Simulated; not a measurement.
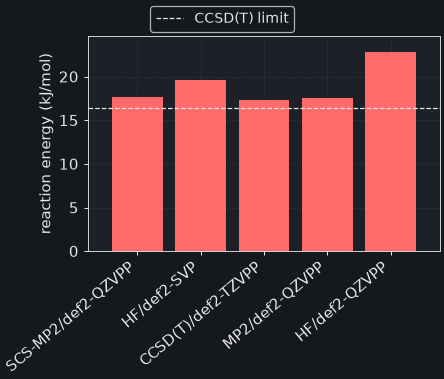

Electronic reaction energy of GaHSeF₂ ([F][Ga]([F])[SeH]) + CH₄S (CS) → CH₃F₂GaS (C[S][Ga]([F])[F]) + H₂Se ([SeH2]) (SMILES in brackets) at several levels (functionals in def2-TZVPP unless a basis is named), isolated molecules at PBE0-D4 triple-zeta geometries, minima by their frequencies, no zero-point or thermal terms. The line is frozen-core CCSD(T) at the basis limit (MP2 extrapolated from triple and quadruple zeta, plus CCSD(T) less MP2 in a smaller set). The distance of SCS-MP2/def2-QZVPP, HF/def2-SVP, CCSD(T)/def2-TZVPP and MP2/def2-QZVPP to the limit includes basis error.

Question: Which level comes closest to the line (CCSD(T) limit), and which misses most?

Answer: Closest CCSD(T)/def2-TZVPP (17.3 kJ/mol), against 16.4 kJ/mol; farthest HF/def2-QZVPP (22.8 kJ/mol).

Question: Give the values.

Answer:
| level | kJ/mol | less CCSD(T) limit |
| --- | --- | --- |
| SCS-MP2/def2-QZVPP | 17.7 | 1.2 |
| HF/def2-SVP | 19.7 | 3.2 |
| CCSD(T)/def2-TZVPP | 17.3 | 0.9 |
| MP2/def2-QZVPP | 17.5 | 1.1 |
| HF/def2-QZVPP | 22.8 | 6.4 |
| CCSD(T) limit | 16.4 | 0.0 |

Known limits of this run: no scalar relativity up to krypton; outer-core shells are correlated without core-valence functions, which makes the correlated values less sure; one conformer of each flexible molecule.
